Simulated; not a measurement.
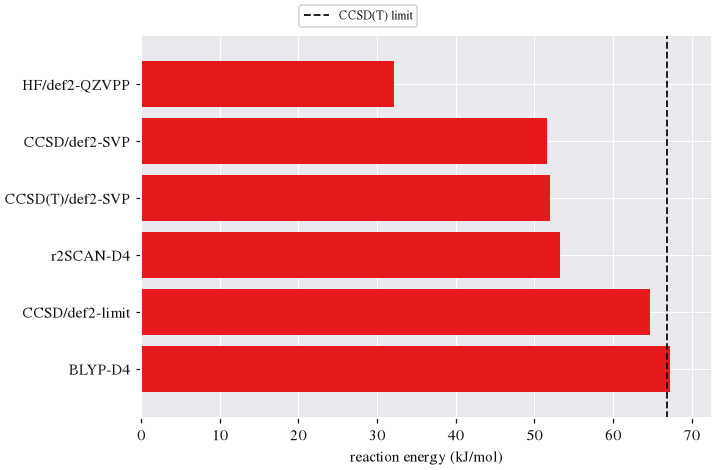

Electronic reaction energy of HfH₃O₃F ([OH][Hf]([OH])([OH])[F]) + CH₄ClISi ([SiH3]C(Cl)I) → HfH₃O₃I ([OH][Hf]([OH])([OH])[I]) + CH₄ClFSi (FC([SiH3])Cl) (SMILES in brackets) at several levels (functionals in def2-TZVPP unless a basis is named), isolated molecules at PBE0-D4 triple-zeta geometries, minima by their frequencies, no zero-point or thermal terms. The line is frozen-core CCSD(T) at the basis limit (MP2 extrapolated from triple and quadruple zeta, plus CCSD(T) less MP2 in a smaller set). The distance of CCSD/def2-SVP and CCSD(T)/def2-SVP to the limit includes basis error. Core potentials past Kr. The limit lies 8.4 kJ/mol from CCSD(T)/def2-TZVPP, so the line itself is uncertain by a part of that.

What range do the values span, the line included?

From 32.2 kJ/mol (HF/def2-QZVPP) to 67.2 kJ/mol (BLYP-D4).

What do zero-point energy and temperature add?

Zero-point change 3.6 kJ/mol; at 298.15 K and 1 bar the CCSD(T) limit plus thermal terms gives an enthalpy of reaction of 70.2 and a free energy of 71.0 kJ/mol (harmonic PBE0-D4 modes, ideal gas).

Caveats: outer-core shells are correlated without core-valence functions, which makes the correlated values less sure; spin-orbit coupling is left out, and with I and Hf it can shift these values.
